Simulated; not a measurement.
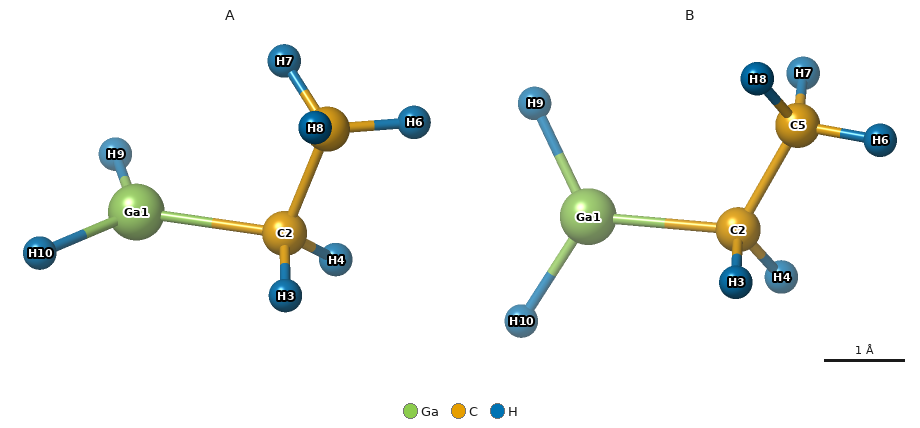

Two geometries of C2H7Ga, drawn at one scale. One is the start of a relaxation, the other its converged end. The picture is a ball-and-stick view, seen from a free direction.

All numbers below come from RKS B3LYP/def2-SVP. Set-up: no spin polarisation; force threshold 0.02 eV/Å; at most 40 steps.

### Which of the two is the end point?

Structure B is the relaxed one. The run prepares the start of a later molecular dynamics calculation, from a guessed geometry. Over 18 accepted moves (20 points after the start) the energy falls by 0.195 eV. The largest force component goes from 0.77 to 0.019 eV/Å. The line search rejected the trial steps at points 10, 18 of the run, counted from 0. The forces were under the threshold at step 16 (counted from 0), but the run went on from there. H9 moves most after the best rigid fit: 1.49 Å. Largest moves by element: H 1.49 Å, C 0.20 Å, Ga 0.15 Å. Near-neighbour distances that change, for instance: C2–C5 1.520 → 1.534 Å, Ga1–H10 1.570 → 1.582 Å, Ga1–C2 1.980 → 1.991 Å, C5–H6 1.110 → 1.104 Å. Bond angles that change, for instance: Ga1–C2–C5 109.5° → 117.0°, H3–C2–H4 109.4° → 104.4°, Ga1–C2–H4 109.5° → 106.2°. Among other motions, groups turn about Ga1–C2 by about 75°, C2–C5 by about 35°.

Cost: the B3LYP/def2-SVP relaxation behind this (10 atoms in its input) took 88 s of wall time on one thread of Arm Neoverse V1, with a peak memory of 0.2 GiB. Command: `dft run input.yaml --threads 1 --pin off --max-ram 2048MiB --backend cpu --events-out ev --progress --plain --runs-dir out`. The host was shared, so the time is rough. The program was a development build.
